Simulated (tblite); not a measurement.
**Geometry relaxation of C4H8N2O2SSi (part 1 of 3)**

- system: C4H8N2O2SSi
- method: GFN2-xTB geometry optimisation, gas phase (tblite 0.8.0)

It belongs to a series of runs on one base structure; here: H on C replaced by SO2CH3.

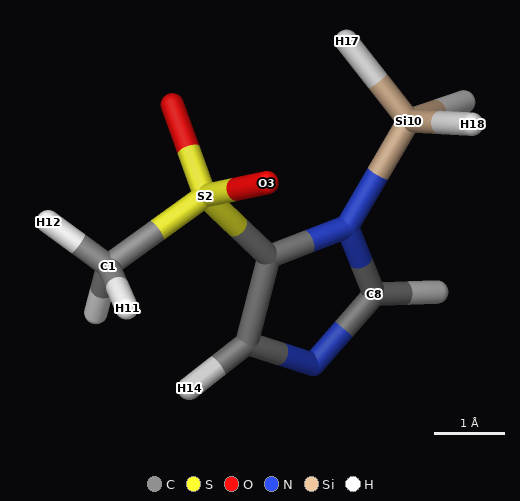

Figure 1. The structure as given in the input (stick view, seen at a tilt; atoms are numbered from 1 in the order of the input). Bond lengths as drawn: C–C 1.39 Å, C–H 1.08 to 1.11 Å, C–N 1.34 to 1.36 Å, C–S 1.74 to 1.78 Å, H–Si 1.46 to 1.47 Å, N–Si 1.79 Å and O–S 1.50 to 1.52 Å.

The input:
```
{"job": {"kind": "relax", "xc": "GFN2-xTB", "basis": "xTB"}, "charge": 0, "multiplicity": 1}
C      2.786900    -0.223500    -0.318300
S      1.216200    -0.755600     0.337800
O      1.233800    -0.634500     1.854800
O      0.924200    -2.160300    -0.109000
C      0.003500     0.348200    -0.251300
C      0.233700     1.425700    -1.092800
N     -0.960500     2.000700    -1.307000
C     -1.895900     1.311500    -0.629100
N     -1.308400     0.274900     0.022300
Si    -2.196600    -0.896600     1.039700
H      3.270500     0.454400     0.418200
H      3.383300    -1.093600    -0.569200
H      2.564000     0.349000    -1.231300
H      1.159200     1.791200    -1.519500
H     -2.979200     1.550100    -0.618700
H     -3.588200    -0.928100     0.601200
H     -1.678300    -2.262400     0.898600
H     -2.177000    -0.544900     2.462200
```

The first line tells a small driver script what to run in tblite; the rest is the geometry in Å.

Launch command:
```bash
OMP_NUM_THREADS=1 python <driver script> task.json out
```

What the program printed:
```
step      E/eV     max force
  0    -859.52626    5.120
  1    -859.97545    1.093
  2    -860.02163    0.581
  3    -860.06178    0.377
  4    -860.07558    0.307
  5    -860.08692    0.303
  6    -860.09919    0.408
  7    -860.11495    0.342
  8    -860.12712    0.264
  9    -860.13437    0.190
 10    -860.13900    0.165
 11    -860.14356    0.207
 12    -860.14892    0.259
 13    -860.15324    0.191
 14    -860.15606    0.145
 15    -860.15859    0.167
 16    -860.16208    0.174
 17    -860.16676    0.213
 18    -860.17181    0.190
 19    -860.17617    0.227
 20    -860.18011    0.228
 21    -860.18448    0.197
 22    -860.18938    0.219
 23    -860.19370    0.187
 24    -860.19680    0.119
 25    -860.19918    0.113
 26    -860.20169    0.125
 27    -860.20458    0.153
 28    -860.20731    0.116
 29    -860.20929    0.111
 30    -860.21074    0.094
 31    -860.21227    0.138
 32    -860.21395    0.141
 33    -860.21561    0.109
 34    -860.21726    0.128
 35    -860.21909    0.137
 36    -860.22124    0.139
 37    -860.22355    0.112
 38    -860.22552    0.099
 39    -860.22693    0.091
 40    -860.22831    0.113
 41    -860.23014    0.113
 42    -860.23241    0.160
 43    -860.23535    0.242
 44    -860.23940    0.236
 45    -860.24583    0.187
 46    -860.24921    0.160
 47    -860.25346    0.139
 48    -860.25591    0.118
 49    -860.25675    0.152
 50    -860.25888    0.096
 51    -860.26040    0.077
 52    -860.26356    0.080
 53    -860.26630    0.125
 54    -860.26947    0.149
 55    -860.27250    0.141
 56    -860.27642    0.113
 57    -860.27898    0.144
 58    -860.28107    0.126
 59    -860.28323    0.146
 60    -860.28467    0.071
 61    -860.28611    0.069
 62    -860.28672    0.100
 63    -860.28783    0.100
 64    -860.28888    0.071
 65    -860.29017    0.088
 66    -860.29154    0.108
 67    -860.29318    0.125
 68    -860.29518    0.119
 69    -860.29798    0.147
 70    -860.30152    0.156
 71    -860.30500    0.185
 72    -860.30292    0.333
 73    -860.30931    0.111
 74    -860.31059    0.085
 75    -860.31306    0.103
 76    -860.31377    0.069
 77    -860.31526    0.073
 78    -860.31643    0.097
 79    -860.31759    0.078
 80    -860.31841    0.080
 81    -860.31912    0.098
 82    -860.31989    0.076
 83    -860.32075    0.070
 84    -860.32156    0.064
 85    -860.32220    0.056
 86    -860.32278    0.052
 87    -860.32340    0.066
 88    -860.32411    0.058
 89    -860.32478    0.057
 90    -860.32541    0.079
 91    -860.32606    0.080
 92    -860.32693    0.070
 93    -860.32802    0.074
 94    -860.32865    0.066
 95    -860.32924    0.069
 96    -860.32983    0.061
 97    -860.33064    0.077
 98    -860.33220    0.122
 99    -860.33389    0.128
100    -860.33513    0.104
101    -860.33566    0.129
102    -860.33658    0.091
103    -860.33740    0.071
104    -860.33885    0.077
105    -860.34077    0.073
106    -860.34248    0.107
107    -860.34390    0.092
108    -860.34582    0.094
109    -860.34718    0.092
110    -860.34856    0.098
111    -860.34953    0.073
112    -860.34961    0.145
113    -860.35100    0.059
114    -860.35157    0.058
115    -860.35247    0.060
116    -860.35340    0.072
117    -860.35420    0.062
118    -860.35500    0.073
119    -860.35590    0.077
120    -860.35729    0.114
121    -860.35964    0.214
122    -860.36128    0.211
123    -860.36493    0.160
124    -860.36744    0.127
125    -860.36958    0.115
126    -860.37054    0.096
127    -860.37188    0.073
128    -860.37324    0.086
129    -860.37384    0.126
130    -860.37459    0.103
131    -860.37534    0.062
132    -860.37585    0.055
133    -860.37623    0.061
134    -860.37675    0.047
135    -860.37726    0.056
136    -860.37774    0.050
137    -860.37812    0.043
138    -860.37836    0.030
139    -860.37856    0.029
140    -860.37874    0.035
141    -860.37898    0.038
142    -860.37930    0.036
143    -860.37976    0.047
144    -860.38033    0.062
145    -860.38090    0.096
146    -860.38106    0.104
147    -860.38168    0.046
148    -860.38201    0.057
149    -860.38269    0.052
150    -860.38312    0.054
151    -860.38344    0.037
152    -860.38366    0.027
153    -860.38380    0.025
154    -860.38391    0.024
155    -860.38399    0.024
156    -860.38406    0.020
157    -860.38412    0.019
158    -860.38415    0.013
159    -860.38417    0.009
```

Trajectory as extended XYZ (Å, eV, eV/Å), 27 of the 160 frames kept, from step=0 to step=159:
```
18
Properties=species:S:1:pos:R:3:forces:R:3 step=0 energy=-859.52626
C     2.7869   -0.2235   -0.3183    0.4270   1.1150  -0.3280
S     1.2162   -0.7556    0.3378   -0.7930  -3.4360   3.7120
O     1.2338   -0.6345    1.8548   -0.0020   0.0310  -3.3630
O     0.9242   -2.1603   -0.1090    0.5020   2.7820   0.3990
C     0.0035    0.3482   -0.2513    1.2220   0.3690  -0.7460
C     0.2337    1.4257   -1.0928   -0.6800  -0.6970   0.6750
N    -0.9605    2.0007   -1.3070   -1.7860   0.3050   0.1540
C    -1.8959    1.3115   -0.6291    1.1940   1.0020  -1.0350
N    -1.3084    0.2749    0.0223   -1.3740  -0.3380   0.5480
Si   -2.1966   -0.8966    1.0397    0.3850  -0.8060   0.4280
H     3.2705    0.4544    0.4182   -0.3060  -0.7070  -0.4920
H     3.3833   -1.0936   -0.5692   -0.0230   0.0860   0.2180
H     2.5640    0.3490   -1.2313    0.2280  -0.3920   0.3570
H     1.1592    1.7912   -1.5195   -0.5620   0.0040   0.1240
H    -2.9792    1.5501   -0.6187    1.3230  -0.3030  -0.0050
H    -3.5882   -0.9281    0.6012   -0.0230   0.3300  -0.2740
H    -1.6783   -2.2624    0.8986    0.1090   0.3430  -0.1910
H    -2.1770   -0.5449    2.4622    0.1540   0.3100  -0.1820
18
Properties=species:S:1:pos:R:3:forces:R:3 step=6 energy=-860.09919
C     2.7727   -0.2167   -0.3167    0.0950  -0.0210   0.0360
S     1.2012   -0.7959    0.3931    0.0560   0.1170  -0.0320
O     1.2341   -0.6353    1.8223   -0.0500  -0.0300   0.0300
O     0.9259   -2.1100   -0.1168   -0.0890  -0.1450  -0.0340
C     0.0054    0.3329   -0.2601    0.0710  -0.1670   0.1730
C     0.1856    1.4116   -1.0724    0.1640   0.0180  -0.0400
N    -1.0002    2.0178   -1.3060   -0.1830  -0.0720   0.0860
C    -1.8659    1.3147   -0.6420   -0.4010   0.0030   0.0770
N    -1.3328    0.2596    0.0349    0.0230   0.0060  -0.0630
Si   -2.1813   -0.9297    1.0561    0.1150  -0.0960   0.0220
H     3.2657    0.4180    0.4076   -0.0450   0.0240   0.0350
H     3.3860   -1.0813   -0.5389   -0.0500  -0.0680   0.0720
H     2.5702    0.3248   -1.2296   -0.0220  -0.0540  -0.0120
H     1.0782    1.7963   -1.5042    0.2230   0.1360  -0.1220
H    -2.9090    1.5357   -0.6207   -0.2100  -0.0100   0.0400
H    -3.5644   -0.8794    0.5683    0.0780   0.1290  -0.0910
H    -1.6345   -2.2630    0.8618    0.0980   0.1050  -0.0920
H    -2.1458   -0.4939    2.4519    0.1260   0.1250  -0.0850
18
Properties=species:S:1:pos:R:3:forces:R:3 step=12 energy=-860.14892
C     2.7760   -0.2322   -0.3012   -0.0740  -0.0410   0.0280
S     1.1982   -0.8040    0.3933   -0.2510   0.0570   0.0330
O     1.2178   -0.6532    1.8260   -0.0190  -0.0350  -0.0640
O     0.9040   -2.1168   -0.1210    0.0270   0.0570  -0.0020
C     0.0029    0.3371   -0.2556    0.0100   0.0940  -0.0920
C     0.1651    1.4247   -1.0698   -0.0050   0.0080   0.0040
N    -1.0413    2.0108   -1.2889    0.0400  -0.0380   0.0240
C    -1.9024    1.2947   -0.6269    0.1220   0.0210  -0.0330
N    -1.3348    0.2461    0.0320    0.0680   0.0500  -0.0370
Si   -2.1477   -0.9458    1.0585    0.0370   0.1290  -0.0970
H     3.2502    0.4193    0.4188    0.0040   0.0160   0.0280
H     3.3763   -1.1092   -0.4952    0.0740  -0.0720   0.0470
H     2.5718    0.2862   -1.2264    0.0090  -0.0270  -0.0350
H     1.0574    1.8258   -1.5119   -0.0980   0.0210   0.0290
H    -2.9505    1.5101   -0.5982   -0.0190  -0.0890   0.0440
H    -3.5090   -0.8148    0.5281   -0.0250  -0.0610   0.0370
H    -1.5666   -2.2458    0.8089    0.0370  -0.0740   0.0050
H    -2.0761   -0.4266    2.4178    0.0640  -0.0170   0.0800
18
Properties=species:S:1:pos:R:3:forces:R:3 step=18 energy=-860.17181
C     2.7599   -0.2615   -0.2797    0.1040   0.0290  -0.0060
S     1.1619   -0.7977    0.3881    0.1300  -0.0720  -0.0120
O     1.1648   -0.6677    1.8218   -0.0820   0.0490  -0.0260
O     0.8717   -2.1033   -0.1412   -0.0960  -0.0110  -0.0640
C     0.0124    0.3663   -0.2793    0.0170   0.0460  -0.0110
C     0.1567    1.4606   -1.0847   -0.0490   0.0660  -0.0270
N    -1.0601    2.0306   -1.2940   -0.0370   0.0410  -0.0120
C    -1.9076    1.2989   -0.6312    0.0450  -0.0410  -0.0080
N    -1.3173    0.2608    0.0134   -0.0210  -0.0730   0.0380
Si   -2.1027   -0.9304    1.0467   -0.0900  -0.1100   0.1210
H     3.2225    0.4140    0.4260   -0.0130   0.0480   0.0440
H     3.3786   -1.1394   -0.4255   -0.0510  -0.0140   0.0400
H     2.5835    0.2296   -1.2277   -0.0010  -0.0650   0.0010
H     1.0387    1.8809   -1.5240   -0.0220   0.0240  -0.0100
H    -2.9670    1.4443   -0.5660    0.0480   0.1460  -0.1110
H    -3.4828   -0.8241    0.5393    0.1110  -0.0340   0.0910
H    -1.5280   -2.2376    0.7926   -0.0160   0.0170   0.0120
H    -1.9939   -0.4180    2.4139    0.0230  -0.0460  -0.0600
18
Properties=species:S:1:pos:R:3:forces:R:3 step=24 energy=-860.19680
C     2.7656   -0.2920   -0.2460   -0.0540  -0.0390   0.0300
S     1.1307   -0.7911    0.3628    0.0390   0.0120  -0.0170
O     1.0675   -0.6690    1.7961    0.0220  -0.0420   0.0180
O     0.8020   -2.0753   -0.1970    0.0610   0.0010  -0.0400
C     0.0278    0.4078   -0.3097   -0.0600  -0.0530   0.0160
C     0.1414    1.5144   -1.1039    0.0100  -0.0220   0.0130
N    -1.0901    2.0539   -1.2956    0.0050   0.0240  -0.0290
C    -1.9113    1.2904   -0.6369   -0.0820   0.0790  -0.0360
N    -1.2974    0.2598   -0.0046   -0.0820   0.0550  -0.0380
Si   -2.0461   -0.9407    1.0600    0.0900  -0.0080  -0.0160
H     3.1871    0.4260    0.4478   -0.0180  -0.0300  -0.0980
H     3.3779   -1.1840   -0.3165    0.0070   0.0560   0.0470
H     2.6055    0.1312   -1.2308    0.0920  -0.0050   0.0690
H     1.0052    1.9666   -1.5472    0.0370  -0.0260   0.0100
H    -2.9684    1.4406   -0.5859   -0.0740   0.0260  -0.0060
H    -3.4359   -0.8575    0.5975   -0.0010   0.0290   0.0410
H    -1.4871   -2.2460    0.7825    0.0010  -0.0520   0.0130
H    -1.8833   -0.4288    2.4157    0.0080  -0.0050   0.0220
18
Properties=species:S:1:pos:R:3:forces:R:3 step=31 energy=-860.21227
C     2.7637   -0.3136   -0.2183   -0.0210   0.0350   0.0140
S     1.1038   -0.7890    0.3403    0.0240   0.0400  -0.0630
O     1.0135   -0.6976    1.7758   -0.0050  -0.0500  -0.0510
O     0.7892   -2.0595   -0.2574    0.0190   0.0060  -0.0070
C     0.0056    0.4266   -0.3286    0.0220  -0.0400   0.0130
C     0.1227    1.5396   -1.1139    0.0110  -0.0310   0.0160
N    -1.1091    2.0802   -1.3067   -0.0140  -0.0450   0.0200
C    -1.9359    1.3128   -0.6572   -0.0240  -0.0280   0.0280
N    -1.3215    0.2754   -0.0287    0.0350   0.0060   0.0020
Si   -1.9903   -0.9517    1.0677    0.0340   0.0600  -0.0470
H     3.1622    0.4412    0.4454   -0.0150   0.0210   0.0240
H     3.3818   -1.2042   -0.2120   -0.0320   0.0290   0.0350
H     2.6606    0.0630   -1.2272    0.0230  -0.0150  -0.0240
H     0.9906    1.9955   -1.5470    0.0130  -0.0410   0.0110
H    -2.9953    1.4641   -0.6116    0.0110  -0.0040   0.0060
H    -3.3924   -0.8645    0.6666   -0.1370   0.0110  -0.0100
H    -1.4591   -2.2697    0.7826    0.0050   0.0330  -0.0090
H    -1.7988   -0.4422    2.4185    0.0500   0.0130   0.0400
18
Properties=species:S:1:pos:R:3:forces:R:3 step=37 energy=-860.22355
C     2.7611   -0.3048   -0.1986    0.0320  -0.0150   0.0040
S     1.0935   -0.7918    0.3024   -0.0970  -0.0540   0.0140
O     0.9752   -0.7487    1.7378    0.0220  -0.0010   0.0150
O     0.8006   -2.0492   -0.3313    0.0180  -0.0150  -0.0730
C    -0.0092    0.4259   -0.3420   -0.0340   0.0250   0.0030
C     0.1090    1.5422   -1.1192    0.0100  -0.0220  -0.0270
N    -1.1226    2.0854   -1.3116    0.0320  -0.0020   0.0160
C    -1.9516    1.3188   -0.6627    0.0500  -0.0170  -0.0020
N    -1.3356    0.2796   -0.0393   -0.0230  -0.0330   0.0160
Si   -1.9783   -0.9399    1.0753   -0.0610  -0.0090   0.0560
H     3.1278    0.4739    0.4547   -0.0400   0.0780  -0.0100
H     3.3659   -1.1971   -0.1029    0.0750  -0.0270   0.0080
H     2.7245    0.0075   -1.2342   -0.0080   0.0290   0.0270
H     0.9884    1.9854   -1.5405   -0.0160   0.0240  -0.0430
H    -3.0114    1.4737   -0.6204    0.0480  -0.0220   0.0230
H    -3.4059   -0.8556    0.7262    0.0890   0.0150   0.0460
H    -1.4382   -2.2522    0.7727   -0.0500   0.0390  -0.0310
H    -1.7021   -0.4467    2.4220   -0.0480   0.0090  -0.0400
```

Cost: the GFN2-xTB geometry optimisation behind this (18 atoms in its input) took 1.6 s of wall time on one thread of Arm Neoverse V1, with a peak memory of 0.18 GiB. The host was shared with other jobs.
